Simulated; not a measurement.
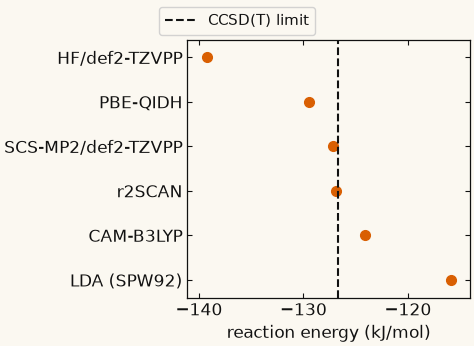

Electronic reaction energy of C₃H₁₀AlN (C[CH](C)[AlH][NH2]) + BH₃S (BS) → AlBNH₅S (B[S][AlH][NH2]) + C₃H₈ (CCC) (SMILES in brackets) at several levels (functionals in def2-TZVPP unless a basis is named), isolated molecules at PBE0-D4 triple-zeta geometries, minima by their frequencies, no zero-point or thermal terms. The line is frozen-core CCSD(T) at the basis limit (MP2 extrapolated from triple and quadruple zeta, plus CCSD(T) less MP2 in a smaller set). PBE-QIDH holds a correlation term that converges slowly with the basis, so part of the distance to the limit is basis error. No dispersion term is added to PBE-QIDH. The distance of SCS-MP2/def2-TZVPP to the limit includes basis error.

Which level comes closest to the line (CCSD(T) limit), and which misses most?

Closest r2SCAN (−126.8 kJ/mol), against −126.7 kJ/mol; farthest HF/def2-TZVPP (−139.2 kJ/mol).

What do zero-point energy and temperature add?

Zero-point change 9.6 kJ/mol; at 298.15 K and 1 bar the CCSD(T) limit plus thermal terms gives an enthalpy of reaction of −117.7 and a free energy of −116.5 kJ/mol (harmonic PBE0-D4 modes, ideal gas).

Caveats: one conformer of each flexible molecule.
